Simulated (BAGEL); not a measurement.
**C2H4NOSi (SMILES C[SiH]N=C=O) at ROHF/6-31G(d) (density fitting with qzvpp-jkfit, spherical functions)**

Aim: the vertical doublet–quartet gap of C2H4NOSi at ROHF/6-31G* (density fitting with qzvpp-jkfit, spherical functions), from 2 runs. 

The results are computed with BAGEL 1.2.2.

2 further runs of the same task are left out: 2 set aside as unsound or not needed.

## 1. The system as given

C2H4NOSi has 9 atoms, charge 0, and is taken as a doublet. As SMILES, `C[SiH]N=C=O`. The coordinates come from a PBE0-D4/def2-TZVP relaxation. This is one conformer, not always the lowest.

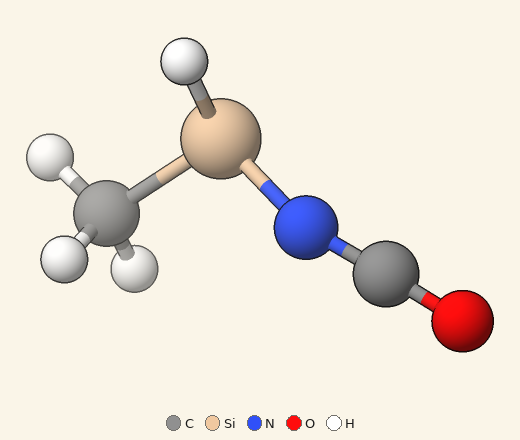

Viewed from a chosen angle; carbon grey, silicon light orange, nitrogen blue, oxygen red, hydrogen white.

## 2. The energy at ROHF/6-31G(d) (density fitting with qzvpp-jkfit, spherical functions)

hf.json reads:

```json
{ "bagel": [

{
  "title": "molecule",
  "basis": "6-31gs.json",
  "df_basis": "qzvpp-jkfit",
  "angstrom": true,
  "geometry": [
    { "atom": "C", "xyz": [      -0.230800,       0.936500,       1.233300 ] },
    { "atom": "Si", "xyz": [      -0.019100,       0.717300,      -0.606900 ] },
    { "atom": "N", "xyz": [       0.147000,      -0.951200,      -0.966600 ] },
    { "atom": "C", "xyz": [      -0.027700,      -2.022300,      -1.465700 ] },
    { "atom": "O", "xyz": [      -0.174100,      -3.081100,      -1.930900 ] },
    { "atom": "H", "xyz": [       0.625000,       0.510600,       1.765400 ] },
    { "atom": "H", "xyz": [      -1.138100,       0.442600,       1.585600 ] },
    { "atom": "H", "xyz": [      -0.298200,       1.998600,       1.479400 ] },
    { "atom": "H", "xyz": [       1.204500,       1.402700,      -1.110500 ] }
  ]
},

{
  "title": "rohf",
  "nopen": 1
},

{
  "title": "print",
  "file": "orbitals.molden",
  "orbitals": true
}

]}
```

The basis set 6-31G* is read from a file made from the Basis Set Exchange's data (not shown).

The run is started by

```
$ BAGEL_NUM_THREADS=1 BAGEL hf.json > hf.out
```

The program printed:

```text
* using 1 threads per process

  ===============================================================
  ===============================================================

  *** Geometry ***

  { "atom" : "C", "xyz" : [     -0.436149,      1.769729,      2.330599 ] },
  { "atom" : "Si", "xyz" : [     -0.036094,      1.355501,     -1.146875 ] },
  { "atom" : "N", "xyz" : [      0.277790,     -1.797507,     -1.826609 ] },
  { "atom" : "C", "xyz" : [     -0.052345,     -3.821593,     -2.769772 ] },
  { "atom" : "O", "xyz" : [     -0.329001,     -5.822435,     -3.648872 ] },
  { "atom" : "H", "xyz" : [      1.181079,      0.964894,      3.336123 ] },
  { "atom" : "H", "xyz" : [     -2.150697,      0.836393,      2.996350 ] },
  { "atom" : "H", "xyz" : [     -0.563516,      3.776807,      2.795661 ] },
  { "atom" : "H", "xyz" : [      2.276175,      2.650719,     -2.098541 ] },

  Number of auxiliary basis functions:      504

  Since a DF basis is specified, we compute 2- and 3-index integrals:
    o Being stored without compression. Storage requirement is 0.027 GB

  Number of basis functions:       82
  Number of electrons      :       45

    * METHOD: MOLECULE                             0.22

  *** Open-shell HF ***

  === Nuclear Repulsion ===
   190.7774305432

      * DIIS with orbital gradients will be used.

  === ROHF iteration (6-31gs.json) ===
      0       -496.08078718          0.03903255           0.11
      1       -496.24051426          0.02462172           0.11
      2       -496.27937640          0.01634308           0.11
      3       -496.30609812          0.00150513           0.11
      4       -496.30666190          0.00079841           0.11
      5       -496.30684770          0.00024815           0.11
      6       -496.30689700          0.00008586           0.11
      7       -496.30690927          0.00003563           0.11
      8       -496.30691324          0.00000930           0.11
      9       -496.30691744          0.00000498           0.11
     10       -496.30691762          0.00000270           0.11
     11       -496.30691769          0.00000124           0.11
     12       -496.30691769          0.00000054           0.11
     13       -496.30691769          0.00000023           0.11
     14       -496.30691769          0.00000010           0.11
     15       -496.30691769          0.00000004           0.11
     16       -496.30691768          0.00000002           0.11
     17       -496.30691768          0.00000001           0.11
     18       -496.30691768          0.00000001           0.11
    * SCF iteration converged.

    * S^2 (ROHF) is 0.7500

    * Permanent dipole moment:
           (    0.113445,    -0.927399,    -0.526545) a.u.

    * METHOD: ROHF                                 2.22

    * METHOD: PRINT                                0.01

  ===============================================================
```

Run time: 2.6 s. Hardware: 1 thread of Arm Neoverse V2, shared host; peak memory 0.12 GiB.

## 3. The quartet

hf.json reads:

```json
{ "bagel" : [

{
  "title" : "molecule",
  "basis" : "6-31gs.json",
  "df_basis" : "qzvpp-jkfit",
  "angstrom" : true,
  "geometry" : [
    { "atom" : "C", "xyz" : [      -0.230800,       0.936500,       1.233300 ] },
    { "atom" : "Si", "xyz" : [      -0.019100,       0.717300,      -0.606900 ] },
    { "atom" : "N", "xyz" : [       0.147000,      -0.951200,      -0.966600 ] },
    { "atom" : "C", "xyz" : [      -0.027700,      -2.022300,      -1.465700 ] },
    { "atom" : "O", "xyz" : [      -0.174100,      -3.081100,      -1.930900 ] },
    { "atom" : "H", "xyz" : [       0.625000,       0.510600,       1.765400 ] },
    { "atom" : "H", "xyz" : [      -1.138100,       0.442600,       1.585600 ] },
    { "atom" : "H", "xyz" : [      -0.298200,       1.998600,       1.479400 ] },
    { "atom" : "H", "xyz" : [       1.204500,       1.402700,      -1.110500 ] }
  ]
},

{
  "title" : "rohf",
  "nopen" : 3
},

{
  "title" : "print",
  "file" : "orbitals.molden",
  "orbitals" : true
}

]}
```

The basis set 6-31G* is read from a file made from the Basis Set Exchange's data (not shown).

The run is started by

```
$ BAGEL_NUM_THREADS=1 BAGEL hf.json > hf.out
```

The program printed:

```text
* using 1 threads per process

  ===============================================================
  ===============================================================

  *** Geometry ***

  { "atom" : "C", "xyz" : [     -0.436149,      1.769729,      2.330599 ] },
  { "atom" : "Si", "xyz" : [     -0.036094,      1.355501,     -1.146875 ] },
  { "atom" : "N", "xyz" : [      0.277790,     -1.797507,     -1.826609 ] },
  { "atom" : "C", "xyz" : [     -0.052345,     -3.821593,     -2.769772 ] },
  { "atom" : "O", "xyz" : [     -0.329001,     -5.822435,     -3.648872 ] },
  { "atom" : "H", "xyz" : [      1.181079,      0.964894,      3.336123 ] },
  { "atom" : "H", "xyz" : [     -2.150697,      0.836393,      2.996350 ] },
  { "atom" : "H", "xyz" : [     -0.563516,      3.776807,      2.795661 ] },
  { "atom" : "H", "xyz" : [      2.276175,      2.650719,     -2.098541 ] },

  Number of auxiliary basis functions:      504

  Since a DF basis is specified, we compute 2- and 3-index integrals:
    o Being stored without compression. Storage requirement is 0.027 GB

  Number of basis functions:       82
  Number of electrons      :       45

    * METHOD: MOLECULE                             0.22

  *** Open-shell HF ***

  === Nuclear Repulsion ===
   190.7774305432

      * DIIS with orbital gradients will be used.

  === ROHF iteration (6-31gs.json) ===
      0       -495.63529927          0.03930181           0.12
      1       -495.66908824          0.04425307           0.13
      2       -495.70071603          0.04004232           0.13
      3       -495.99488756          0.00541132           0.12
      4       -496.01641427          0.00402068           0.12
      5       -496.03298774          0.00299490           0.13
      6       -496.04894696          0.00221264           0.12
      7       -496.05148505          0.00113617           0.12
      8       -496.05285194          0.00062470           0.13
      9       -496.05347701          0.00042352           0.12
     10       -496.05387288          0.00031560           0.12
     11       -496.05396804          0.00022864           0.13
     12       -496.05414332          0.00018595           0.12
     13       -496.05425789          0.00013359           0.13
     14       -496.05432965          0.00010014           0.13
     15       -496.05438232          0.00006965           0.12
     16       -496.05438194          0.00006218           0.13
     17       -496.05439325          0.00005437           0.13
     18       -496.05439919          0.00004542           0.12
     19       -496.05440763          0.00003741           0.13
     20       -496.05441444          0.00003587           0.12
     21       -496.05441990          0.00003351           0.12
     22       -496.05442649          0.00003234           0.13
     23       -496.05443328          0.00003097           0.12
     24       -496.05443852          0.00003034           0.12
     25       -496.05444535          0.00002901           0.12
     26       -496.05446174          0.00002541           0.12
     27       -496.05447350          0.00002251           0.13
     28       -496.05448342          0.00001806           0.12
     29       -496.05449172          0.00001229           0.13
     30       -496.05449662          0.00000875           0.13
     31       -496.05449909          0.00000682           0.12
     32       -496.05449905          0.00000489           0.13
     33       -496.05449985          0.00000371           0.12
     34       -496.05449977          0.00000236           0.13
     35       -496.05449988          0.00000148           0.13
     36       -496.05449978          0.00000118           0.12
     37       -496.05449977          0.00000109           0.12
     38       -496.05449978          0.00000099           0.12
     39       -496.05449982          0.00000087           0.12
     40       -496.05449989          0.00000072           0.12
     41       -496.05449996          0.00000053           0.12
     42       -496.05449991          0.00000037           0.11
     43       -496.05449988          0.00000022           0.11
     44       -496.05449987          0.00000013           0.11
     45       -496.05449985          0.00000009           0.11
     46       -496.05449984          0.00000007           0.11
     47       -496.05449983          0.00000006           0.11
     48       -496.05449982          0.00000005           0.12
     49       -496.05449982          0.00000004           0.12
     50       -496.05449983          0.00000003           0.12
     51       -496.05449983          0.00000002           0.12
     52       -496.05449983          0.00000002           0.12
     53       -496.05449983          0.00000002           0.12
     54       -496.05449983          0.00000002           0.12
     55       -496.05449983          0.00000002           0.12
     56       -496.05449983          0.00000001           0.12
     57       -496.05449983          0.00000001           0.11
     58       -496.05449983          0.00000001           0.11
    * SCF iteration converged.

    * S^2 (ROHF) is 3.7500

    * Permanent dipole moment:
           (    0.072994,    -1.126554,    -0.654004) a.u.

    * METHOD: ROHF                                 7.30

    * METHOD: PRINT                                0.01

  ===============================================================
```

Wall time 7.8 s (1 thread of Arm Neoverse V2, shared host); peak memory 0.12 GiB.

## 4. What came out

At ROHF/6-31G* (density fitting with qzvpp-jkfit, spherical functions):

```
                                        quantity          value
                           doublet: total energy  -496.30692 Eh
                          doublet: dipole moment         2.73 D
                                   doublet: ⟨S²⟩          0.750
                           quartet: total energy  -496.05450 Eh
                          quartet: dipole moment         3.32 D
                                   quartet: ⟨S²⟩          3.750
vertical energy of the quartet above the doublet       6.869 eV
```

At this shape the quartet lies 6.87 eV (158 kcal/mol) above the doublet.
